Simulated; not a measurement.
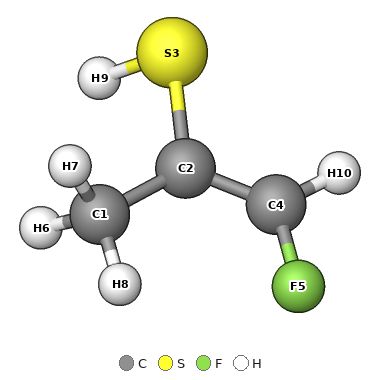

The system is C3H5FS, SMILES CC(S)=CF; the picture shows the reference structure. 
- First axis: dihedral C1–C2–C4–F5. Second axis: dihedral C1–C2–S3–H9.
- Nothing is relaxed (all other coordinates rigid).
- Grid: 9 × 9 points.
- Points are written as (first, second).
- Energies are in kJ/mol, from the lowest grid point.
- Energies and slopes of some neighbouring points disagree (a jump in structure or state, or too coarse a mesh). The dihedral twists a double bond; near 90° a spin-restricted reference is unreliable.
- Method: RKS PBE-D4/def2-TZVP.

Its coordinates:

```xyz
10

C    -0.8716   -0.3778    0.7063
C     0.2220   -0.0334   -0.2550
S     1.3062   -1.3112   -0.8403
C     0.3955    1.1746   -0.8060
F    -0.4658    2.1956   -0.5679
H    -0.4506   -0.7793    1.6418
H    -1.5259   -1.1567    0.2875
H    -1.4767    0.5054    0.9489
H     1.7511   -1.7183    0.3768
H     1.1992    1.4499   -1.4892
```

Range: dihedral C1–C2–C4–F5 from −180 to 140°; dihedral C1–C2–S3–H9 from −180 to 140°.

### What will the energy surface look like?

The lowest grid point is at (−180°, −20°). Some other grid points that lie below all their computed neighbours, which need not make them true minima: (−180°, −180°) (2.9 kJ/mol higher); (20°, 60°) (8 kJ/mol higher); (−20°, −60°) (12 kJ/mol higher). The highest grid point, (100°, 60°), lies 313 kJ/mol above the lowest.

| dihedral C1–C2–S3–H9 ↓, dihedral C1–C2–C4–F5 → | −180 | −140 | −100 | −60 | −20 | 20 | 60 | 100 | 140 |
| --- | --- | --- | --- | --- | --- | --- | --- | --- | --- |
| 140 | 6 | 75 | 275 | 157 | 25 | 28 | 162 | 275 | 82 |
| 100 | 14 | 74 | 263 | 166 | 25 | 22 | 157 | 280 | 90 |
| 60 | 11 | 60 | 232 | 197 | 33 | 8 | 126 | 313 | 98 |
| 20 | 2 | 59 | 237 | 190 | 35 | 11 | 125 | 311 | 93 |
| −20 | 0 | 70 | 272 | 151 | 19 | 22 | 158 | 271 | 76 |
| −60 | 6 | 78 | 284 | 145 | 12 | 21 | 171 | 259 | 71 |
| −100 | 13 | 76 | 255 | 176 | 28 | 17 | 146 | 287 | 87 |
| −140 | 7 | 67 | 244 | 189 | 38 | 17 | 133 | 309 | 94 |
| −180 | 3 | 66 | 256 | 170 | 31 | 21 | 143 | 291 | 84 |

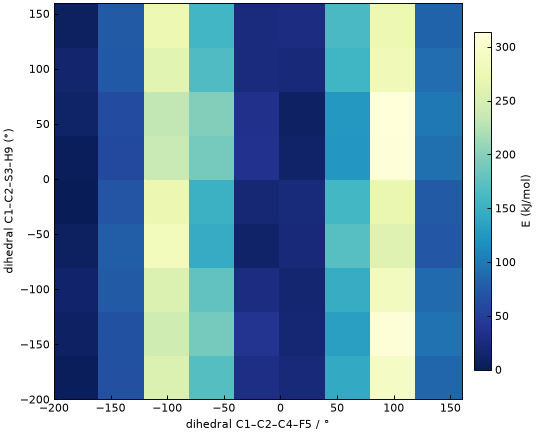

The picture shows one coloured cell a grid point.

Time for the 81 points that were run: 10 min on 1 thread of Arm Neoverse V2, on a shared host.
